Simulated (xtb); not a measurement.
# Geometry relaxation, with input and output: C2H6SSi (part 1 of 5)

System: C2H6SSi, SMILES S[SiH]1CC1.
Method: GFN2-xTB (xtb 6.7.1).

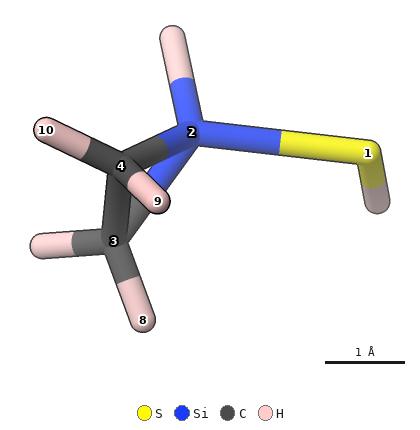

Figure 1. The structure as given in the input (stick view, seen at a tilt; atoms are numbered from 1 in the order of the input). Bond lengths as drawn: C–C 1.53 Å, C–H 1.04 to 1.11 Å, C–Si 1.72 to 1.73 Å, H–S 1.27 Å, H–Si 1.49 Å and S–Si 2.26 Å.

Input (struc.xyz)
```
10
start
S     -1.17104000     1.55722000    -1.61722000
Si    -0.54628000     0.46241000     0.25591000
C      0.27654000    -1.04381000     0.11275000
C      1.13163000     0.15472000     0.54040000
H     -2.08523000     0.76046000    -1.99442000
H     -1.51884000     0.88283000     1.30193000
H      0.09385000    -1.80176000     0.80711000
H      0.43876000    -1.54948000    -0.82127000
H      1.87807000     0.40703000    -0.18483000
H      1.62536000     0.06906000     1.52620000
```

File xcontrol
```
$chrg 0
$spin 0
$end
```

Hardware: 1 thread of Intel Xeon @ 2.70GHz, 189 GiB of memory available, shared host.

Run as:
```bash
xtb struc.xyz -o vtight -I xcontrol > out.txt 2> xtb.err
```

What the program printed
```
* xtb version 6.7.1
   ID    Z sym.   atoms
    1   16 S      1
    2   14 Si     2
    3    6 C      3, 4
    4    1 H      5-10

           -------------------------------------------------
          |                Calculation Setup                |
           -------------------------------------------------

          program call               : xtb struc.xyz -o vtight -I xcontrol
          coordinate file            : struc.xyz
          omp threads                :                     1

           -------------------------------------------------
          |                 G F N 2 - x T B                 |
           -------------------------------------------------

      * Hamiltonian:
        H0-scaling (s, p, d)           1.850000    2.230000    2.230000
        zeta-weighting                 0.500000
      * Dispersion:
        s8                             2.700000
        a1                             0.520000
        a2                             5.000000
        s9                             5.000000
      * Repulsion:
        kExp                           1.500000    1.000000
        rExp                           1.000000
      * Coulomb:
        alpha                          2.000000
        third order                    shell-resolved
        anisotropic                    true
        a3                             3.000000
        a5                             4.000000
        cn-shift                       1.200000
        cn-exp                         4.000000
        max-rad                        5.000000

          ...................................................
          :                      SETUP                      :
          :.................................................:
          :  # basis functions                  34          :
          :  # atomic orbitals                  32          :
          :  # shells                           16          :
          :  # electrons                        24          :
          :  max. iterations                   250          :
          :  Hamiltonian                  GFN2-xTB          :
          :  restarted?                      false          :
          :  GBSA solvation                  false          :
          :  PC potential                    false          :
          :  electronic temp.          300.0000000     K    :
          :  accuracy                    1.0000000          :
          :  -> integral cutoff          0.2500000E+02      :
          :  -> integral neglect         0.1000000E-07      :
          :  -> SCF convergence          0.1000000E-05 Eh   :
          :  -> wf. convergence          0.1000000E-03 e    :
          :  Broyden damping             0.4000000          :
          :  net charge                          0          :
          :  unpaired electrons                  0          :
          ...................................................

 iter      E             dE          RMSdq      gap      omega  full diag
   1    -12.3320018 -0.123320E+02  0.636E+00    4.91       0.0  T
   2    -12.4124926 -0.804909E-01  0.234E+00    4.22       1.0  T
   3    -12.4251059 -0.126132E-01  0.236E+00    4.91       1.0  T
   4    -12.4377390 -0.126331E-01  0.984E-01    4.61       1.0  T
   5    -12.4376719  0.671445E-04  0.529E-01    4.57       1.0  T
   6    -12.4377477 -0.758494E-04  0.169E-01    4.56       1.0  T
   7    -12.4378759 -0.128209E-03  0.496E-02    4.52       1.0  T
   8    -12.4378797 -0.377004E-05  0.137E-02    4.52       2.3  T
   9    -12.4378795  0.176506E-06  0.942E-03    4.53       3.4  T
  10    -12.4378799 -0.404542E-06  0.315E-03    4.53      10.1  T
  11    -12.4378799  0.929354E-09  0.118E-03    4.53      26.7  T
  12    -12.4378799 -0.492657E-08  0.180E-04    4.53     175.5  T
  13    -12.4378799  0.638423E-11  0.873E-05    4.53     362.1  T

   *** convergence criteria satisfied after 13 iterations ***

         #    Occupation            Energy/Eh            Energy/eV
      -------------------------------------------------------------
         1        2.0000           -0.7675209             -20.8853
       ...           ...                  ...                  ...
         6        2.0000           -0.4918183             -13.3831
         7        2.0000           -0.4841376             -13.1741
         8        2.0000           -0.4533343             -12.3359
         9        2.0000           -0.4343456             -11.8191
        10        2.0000           -0.4128155             -11.2333
        11        2.0000           -0.3856373             -10.4937
        12        2.0000           -0.3734830             -10.1630 (HOMO)
        13                         -0.2071602              -5.6371 (LUMO)
        14                         -0.1998751              -5.4389
        15                         -0.1517809              -4.1302
        16                         -0.1362307              -3.7070
        17                         -0.1164601              -3.1690
       ...                                ...                  ...
        32                          0.9631839              26.2096
      -------------------------------------------------------------
                  HL-Gap            0.1663227 Eh            4.5259 eV
             Fermi-level           -0.2903216 Eh           -7.9001 eV

 SCC (total)                   0 d,  0 h,  0 min,  0.008 sec
 SCC setup                      ...        0 min,  0.000 sec (  1.239%)
 Dispersion                     ...        0 min,  0.000 sec (  0.598%)
 classical contributions        ...        0 min,  0.000 sec (  0.248%)
 integral evaluation            ...        0 min,  0.001 sec ( 16.104%)
 iterations                     ...        0 min,  0.004 sec ( 50.723%)
 molecular gradient             ...        0 min,  0.002 sec ( 29.555%)
 printout                       ...        0 min,  0.000 sec (  1.397%)

         :::::::::::::::::::::::::::::::::::::::::::::::::::::
         ::                     SUMMARY                     ::
         :::::::::::::::::::::::::::::::::::::::::::::::::::::
         :: total energy             -12.240985459679 Eh    ::
         :: gradient norm              0.255884675091 Eh/a0 ::
         :: HOMO-LUMO gap              4.525872242836 eV    ::
         ::.................................................::
         :: SCC energy               -12.437874144672 Eh    ::
         :: -> isotropic ES            0.025886517589 Eh    ::
         :: -> anisotropic ES          0.000271891282 Eh    ::
         :: -> anisotropic XC          0.004549995363 Eh    ::
         :: -> dispersion             -0.005771298601 Eh    ::
         :: repulsion energy           0.196888684994 Eh    ::
         :: add. restraining           0.000000000000 Eh    ::
         :: total charge              -0.000000000000 e     ::
         :::::::::::::::::::::::::::::::::::::::::::::::::::::

      -----------------------------------------------------------
     |                   =====================                   |
     |                        A N C O P T                        |
     |                   =====================                   |
     |               Approximate Normal Coordinate               |
     |                Rational Function Optimizer                |
      -----------------------------------------------------------
      -----------------------------------------------------------
     |                   =====================                   |
     |                        A N C O P T                        |
     |                   =====================                   |
     |               Approximate Normal Coordinate               |
     |                Rational Function Optimizer                |
      -----------------------------------------------------------

          ...................................................
          :                      SETUP                      :
          :.................................................:
          :   optimization level         verytight          :
          :   max. optcycles                   200          :
          :   ANC micro-cycles                  20          :
          :   degrees of freedom                24          :
          :.................................................:
          :   RF solver                   davidson          :
          :   write xtbopt.log                true          :
          :   linear?                        false          :
          :   energy convergence         0.1000000E-06 Eh   :
          :   grad. convergence          0.2000000E-03 Eh/α :
          :   maxmium RF displ.          1.0000000          :
          :   Hlow (freq-cutoff)         0.1000000E-01      :
          :   Hmax (freq-cutoff)         5.0000000          :
          :   S6 in model hess.         20.0000000          :
          ...................................................

generating ANC from exact Hessian ...
Using Lindh-Hessian (1995)
 Shifting diagonal of input Hessian by    8.8343054933568942E-003
 Lowest  eigenvalues of input Hessian
    0.000000    0.000000    0.000000    0.000000    0.000000    0.000000
    0.010000    0.010752    0.014594    0.015495    0.029224    0.037934
    0.049024    0.053693    0.057663    0.090331    0.142815    0.174188
 Highest eigenvalues
    0.994517    1.041344    1.128943    1.290298    1.333295    1.900888

........................................................................
.............................. CYCLE    1 ..............................
........................................................................

 iter      E             dE          RMSdq      gap      omega  full diag
   1    -12.4378799 -0.124379E+02  0.403E-05    4.53       0.0  T
   2    -12.4378799 -0.323297E-12  0.223E-05    4.53    1418.6  T
   3    -12.4378799 -0.301981E-13  0.149E-05    4.53    2127.3  T
     SCC iter.                  ...        0 min,  0.001 sec
     gradient                   ...        0 min,  0.002 sec
 * total energy  :   -12.2409855 Eh     change       -0.1606537E-10 Eh
   gradient norm :     0.2558848 Eh/α   predicted     0.0000000E+00 (-100.00%)
   displ. norm   :     0.2624124 α      lambda       -0.4943503E-01
   maximum displ.:     0.1083676 α      in ANC's #24, #19, #14, ...

........................................................................
.............................. CYCLE    2 ..............................
........................................................................

 iter      E             dE          RMSdq      gap      omega  full diag
   1    -12.4245029 -0.124245E+02  0.883E-01    4.29       0.0  T
   2    -12.4251417 -0.638729E-03  0.560E-01    4.32       1.0  T
   3    -12.4252091 -0.674824E-04  0.403E-01    4.28       1.0  T
   4    -12.4249891  0.220053E-03  0.202E-01    4.31       1.0  T
   5    -12.4252882 -0.299086E-03  0.110E-01    4.28       1.0  T
   6    -12.4252936 -0.539283E-05  0.286E-02    4.28       1.1  T
   7    -12.4252941 -0.519710E-06  0.735E-03    4.29       4.3  T
   8    -12.4252941 -0.123747E-07  0.369E-03    4.29       8.6  T
   9    -12.4252941 -0.553063E-08  0.160E-03    4.29      19.8  T
  10    -12.4252941 -0.179456E-08  0.859E-04    4.29      36.8  T
  11    -12.4252941 -0.224919E-09  0.350E-04    4.29      90.2  T
     SCC iter.                  ...        0 min,  0.003 sec
     gradient                   ...        0 min,  0.002 sec
 * total energy  :   -12.2701772 Eh     change       -0.2919177E-01 Eh
   gradient norm :     0.0660972 Eh/α   predicted    -0.2641958E-01 (  -9.50%)
   displ. norm   :     0.1845919 α      lambda       -0.6212959E-02
   maximum displ.:     0.0868082 α      in ANC's #3, #10, #14, ...

........................................................................
.............................. CYCLE    3 ..............................
........................................................................

 iter      E             dE          RMSdq      gap      omega  full diag
   1    -12.4149768 -0.124150E+02  0.534E-01    4.06       0.0  T
   2    -12.4150405 -0.637514E-04  0.342E-01    4.10       1.0  T
   3    -12.4148599  0.180667E-03  0.293E-01    4.05       1.0  T
   4    -12.4151928 -0.332928E-03  0.801E-02    4.08       1.0  T
   5    -12.4151939 -0.109402E-05  0.321E-02    4.08       1.0  T
   6    -12.4151945 -0.556868E-06  0.191E-02    4.09       1.7  T
   7    -12.4151945 -0.545393E-07  0.819E-03    4.09       3.9  T
   8    -12.4151946 -0.575210E-07  0.462E-03    4.09       6.8  T
   9    -12.4151946 -0.454559E-08  0.906E-04    4.09      34.9  T
  10    -12.4151946 -0.418307E-09  0.420E-04    4.09      75.3  T
     SCC iter.                  ...        0 min,  0.003 sec
     gradient                   ...        0 min,  0.002 sec
 * total energy  :   -12.2734130 Eh     change       -0.3235738E-02 Eh
   gradient norm :     0.0238099 Eh/α   predicted    -0.3212330E-02 (  -0.72%)
   displ. norm   :     0.1302856 α      lambda       -0.1725119E-02
   maximum displ.:     0.0758245 α      in ANC's #3, #10, #7, ...

........................................................................
.............................. CYCLE    4 ..............................
........................................................................
```

The xtb run behind this (10 atoms in its input) took 0.2 s of wall time on one thread of Intel Xeon at 2.7 GHz. The machine was shared, so the time is rough.
